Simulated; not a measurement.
A series of calculations on C₂H₁₀N₂Si₂

### Relaxation

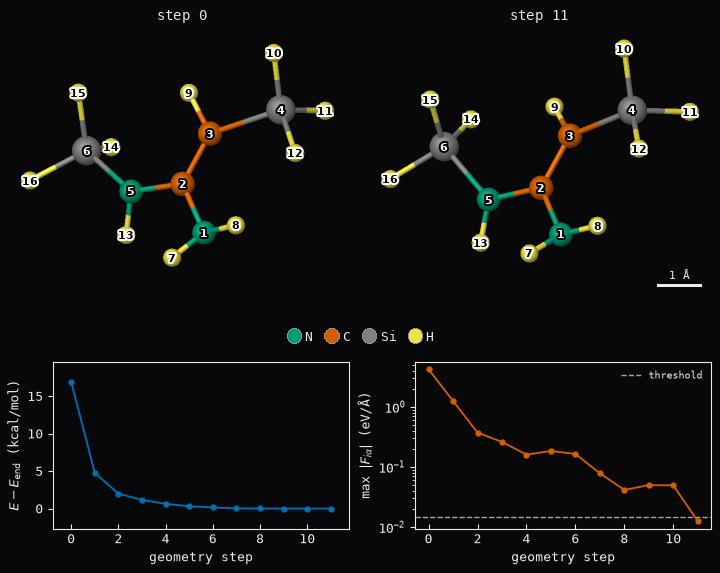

First and last geometry of a relaxation of C2H10N2Si2, with the history of the run. Style: ball-and-stick. Shown at a tilt.

The run was meant to prepare an end point of a later path (inversion) calculation, from a guessed geometry; whether the relaxed structure still is that end point isn't judged here.

Method: RKS revPBE-D4/def2-SVP. Settings: no spin polarisation; force threshold 0.015 eV/Å; at most 40 steps.

Did the run converge, and what did it change?

It converged. After 11 geometry steps the energy has fallen by 16.9 kcal/mol. Largest force component: 4.2 eV/Å at the start, 0.013 eV/Å at the end. The largest move after the best rigid fit is that of H9, 0.75 Å. By element the largest moves are H 0.75 Å, C 0.31 Å, N 0.21 Å, Si 0.16 Å. Some distances before and after: Si4–H10 1.433 → 1.510 Å, C2–C3 1.321 → 1.379 Å, N5–Si6 1.709 → 1.766 Å, C3–Si4 1.899 → 1.850 Å. Bond angles that change, for instance: Si6–N5–H13 107.3° → 119.7°, C2–N5–Si6 136.5° → 124.7°, Si4–C3–H9 106.9° → 117.3°. Cost: 18 s on 2 threads of AMD EPYC 9R45 96-Core Processor (Zen 5), with other jobs on the host, peak memory 0.21 GiB.

```tsv
step	E − E(0), kcal/mol	largest force component, eV/Å
0	0.00	4.2333
1	-12.12	1.2600
2	-14.90	0.3738
3	-15.73	0.2624
4	-16.26	0.1610
5	-16.58	0.1852
6	-16.74	0.1652
7	-16.86	0.0788
8	-16.88	0.0416
9	-16.89	0.0500
10	-16.89	0.0495
11	-16.89	0.0125
```

### Relaxation

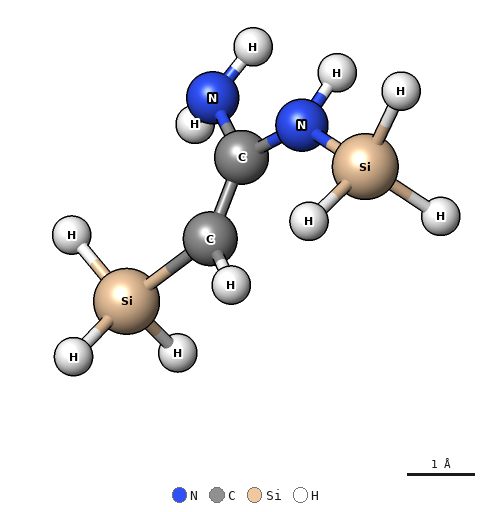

This is the input geometry for a relaxation of C2H10N2Si2. A ball-and-stick model, seen from a free direction.

The run was meant to prepare an end point of a later path (inversion) calculation, from a guessed geometry; whether the relaxed structure still is that end point isn't judged here.

The calculation used an electronic-structure code, RKS revPBE-D4/def2-SVP.

Input file:
```yaml
crystal:
  periodic: [false, false, false]
  atoms:
    - { symbol: "N", position_ang: [-0.6918, -1.1965, -1.3199] }
    - { symbol: C, position_ang: [-0.3531, -0.376, -0.2749] }
    - { symbol: C, position_ang: [0.7777, 0.3064, -0.2697] }
    - { symbol: Si, position_ang: [2.2025, 0.4697, -1.5152] }
    - { symbol: "N", position_ang: [-1.2447, -0.3578, 0.7468] }
    - { symbol: Si, position_ang: [-1.4365, 0.5028, 2.2106] }
    - { symbol: H, position_ang: [-1.64869, -1.4324, -1.28416] }
    - { symbol: H, position_ang: [-0.35719, -0.89701, -2.21861] }
    - { symbol: H, position_ang: [1.0741, 0.9121, 0.6564] }
    - { symbol: H, position_ang: [3.454, 0.518, -0.818] }
    - { symbol: H, position_ang: [1.9459, 1.7022, -2.2831] }
    - { symbol: H, position_ang: [2.1403, -0.7025, -2.4139] }
    - { symbol: H, position_ang: [-2.2063, -0.5968, 0.3965] }
    - { symbol: H, position_ang: [-1.9391, 1.8661, 1.9223] }
    - { symbol: H, position_ang: [-0.1464, 0.5089, 2.9423] }
    - { symbol: H, position_ang: [-2.4561, -0.1971, 3.0198] }
basis:
  gaussian: { orbitals: def2-SVP }
hamiltonian:
  xc: revpbe
  dispersion: d4
relax:
  f_tol: 0.015
  max_steps: 40
```

Launched with:
```bash
dft run input.yaml --threads 2 --pin off --max-ram 3072MiB --backend cpu --events-out ev --progress --plain --runs-dir out
```

### What does the optimiser find from here?

The energy falls by 0.836 eV in 23 accepted moves (24 points after the start). Largest force component: 4.2 eV/Å at the start, 0.013 eV/Å at the end. The line search rejected the trial step at point 6 of the run, counted from 0. The forces were under the threshold at step 18 (counted from 0), but the run went on from there. H12 moves most after the best rigid fit: 1.20 Å. Largest moves by element: H 1.20 Å, Si 0.26 Å, N 0.21 Å, C 0.15 Å. Near-neighbour distances that change, for instance: Si4–H10 1.433 → 1.513 Å, C2–C3 1.321 → 1.379 Å, N5–Si6 1.709 → 1.766 Å, C3–Si4 1.899 → 1.850 Å. Bond angles that change, for instance: Si6–N5–H13 107.3° → 119.5°, C2–N5–Si6 136.5° → 124.9°, Si4–C3–H9 106.9° → 117.3°. Among other motions, groups turn about C3–Si4 by about 35°, N1–C2 by about 25°. Cost: 37 s on 2 threads of AMD EPYC 9R45 96-Core Processor (Zen 5) (shared host), peak memory 0.22 GiB.

The structure at the end:

```xyz
16

N    -0.6182   -1.3801   -1.2536
C    -0.3351   -0.5017   -0.2046
C     0.7874    0.2949   -0.1286
Si    1.9928    0.6193   -1.4940
N    -1.3120   -0.5207    0.7946
Si   -1.4538    0.6705    2.0910
H    -1.5892   -1.3412   -1.5799
H     0.0392   -1.3210   -2.0349
H     0.9885    0.7687    0.8473
H     3.3139   -0.1030   -1.3447
H     2.3251    2.0873   -1.6180
H     1.4030    0.1574   -2.8117
H    -1.8529   -1.3878    0.8454
H    -1.5426    2.0499    1.5058
H    -0.3108    0.6375    3.0728
H    -2.7206    0.3001    2.8103
```

After the run, drawn alike:

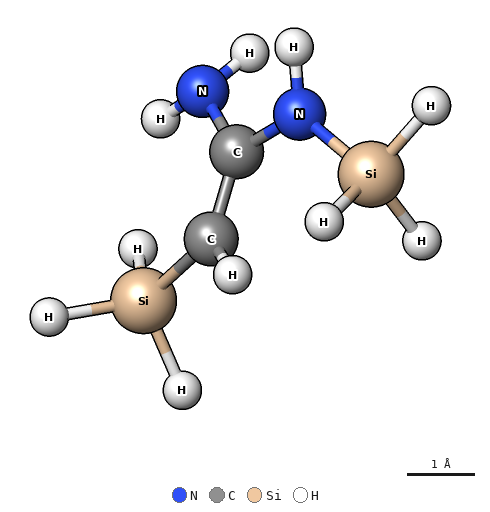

### Path

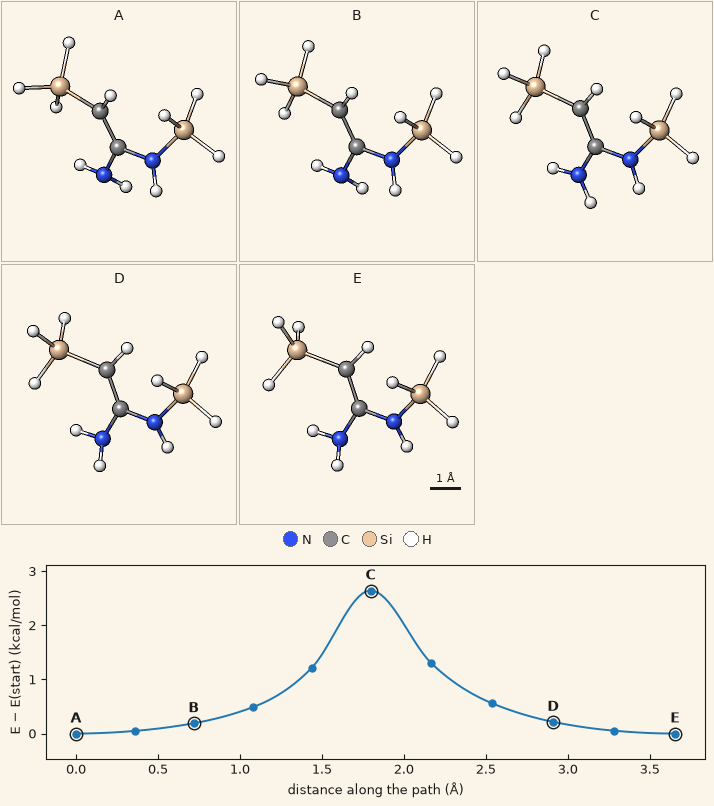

A nudged-elastic-band calculation for C₂H₁₀N₂Si₂. Images are numbered from 0 (start) to 10 (end). Frames A to E are images 0, 2, 5, 8, 10. The picture is a ball-and-stick view, seen at a tilt.

Computed with RKS revPBE-D4/def2-SVP.

Input file:
```yaml
crystal:
  periodic: [false, false, false]
  atoms:
    - { symbol: "N", position_ang: [-0.685256, -1.272006, -1.345637] }
    - { symbol: C, position_ang: [-0.456035, -0.330945, -0.3398] }
    - { symbol: C, position_ang: [0.600784, 0.553983, -0.316912] }
    - { symbol: Si, position_ang: [2.097612, 0.499292, -1.403186] }
    - { symbol: "N", position_ang: [-1.434229, -0.357777, 0.658806] }
    - { symbol: Si, position_ang: [-1.290281, 0.43889, 2.228506] }
    - { symbol: H, position_ang: [-0.943365, -2.201371, -0.999468] }
    - { symbol: H, position_ang: [0.057642, -1.325883, -2.046427] }
    - { symbol: H, position_ang: [0.534321, 1.378912, 0.4129] }
    - { symbol: H, position_ang: [3.37418, 0.668763, -0.615205] }
    - { symbol: H, position_ang: [2.123229, 1.555459, -2.485063] }
    - { symbol: H, position_ang: [2.161446, -0.836969, -2.113676] }
    - { symbol: H, position_ang: [-2.339647, -0.728576, 0.359495] }
    - { symbol: H, position_ang: [-1.285642, 1.943686, 2.148751] }
    - { symbol: H, position_ang: [-0.029444, -0.008039, 2.908961] }
    - { symbol: H, position_ang: [-2.508216, -0.000119, 2.992255] }
basis:
  gaussian: { orbitals: def2-SVP }
hamiltonian:
  xc: revpbe
  dispersion: d4
neb:
  order_check: false
  images: 9
  f_tol: 0.03
  max_iterations: 60
  initial_path: idpp
  final_atoms:
    - { symbol: "N", position_ang: [-0.4658509, -1.54697234, -1.13416545] }
    - { symbol: C, position_ang: [-0.24766188, -0.59144381, -0.13848104] }
    - { symbol: C, position_ang: [0.8293755, 0.26803434, -0.09722267] }
    - { symbol: Si, position_ang: [2.03855008, 0.57250107, -1.46381796] }
    - { symbol: "N", position_ang: [-1.23890208, -0.60174229, 0.84673619] }
    - { symbol: Si, position_ang: [-1.4657652, 0.65774877, 2.06408846] }
    - { symbol: H, position_ang: [-1.43183418, -1.58099257, -1.4753872] }
    - { symbol: H, position_ang: [0.20058864, -1.50056639, -1.90872726] }
    - { symbol: H, position_ang: [0.98839698, 0.81134078, 0.84973978] }
    - { symbol: H, position_ang: [3.39363457, -0.0665057, -1.25182918] }
    - { symbol: H, position_ang: [2.29419925, 2.0459264, -1.67486414] }
    - { symbol: H, position_ang: [1.49651476, -0.00117663, -2.75786347] }
    - { symbol: H, position_ang: [-1.73359873, -1.49207708, 0.94431721] }
    - { symbol: H, position_ang: [-1.61814199, 1.99154614, 1.39256937] }
    - { symbol: H, position_ang: [-0.33941303, 0.74739804, 3.06133462] }
    - { symbol: H, position_ang: [-2.7229928, 0.26428127, 2.78787273] }
```

Command:
```bash
dft run input.yaml --threads 2 --pin off --max-ram 3072MiB --backend cpu --events-out ev --progress --plain --runs-dir out
```

Read off the barrier and say what moves.

The two ends have the same energy, and the highest point, image 5, lies 2.64 kcal/mol above the start. The motion is an umbrella inversion at an N atom. No bond forms or breaks between the ends. Bond angles that change up to the highest image, for instance: C–N–H 114.2° → 122.0°, H–N–H 111.5° → 118.5°. The band converged in 10 iterations. The largest component of the band force went from 0.76 to 0.024 eV/Å. The climbing image converged on the top of the path. Its vibrational analysis gives 2 imaginary modes over 30i cm⁻¹, so it isn't confirmed as a transition state.

Cost: 2.3 min on 2 threads of AMD EPYC 9R45 96-Core Processor (Zen 5), on a shared host, peak memory 0.21 GiB.
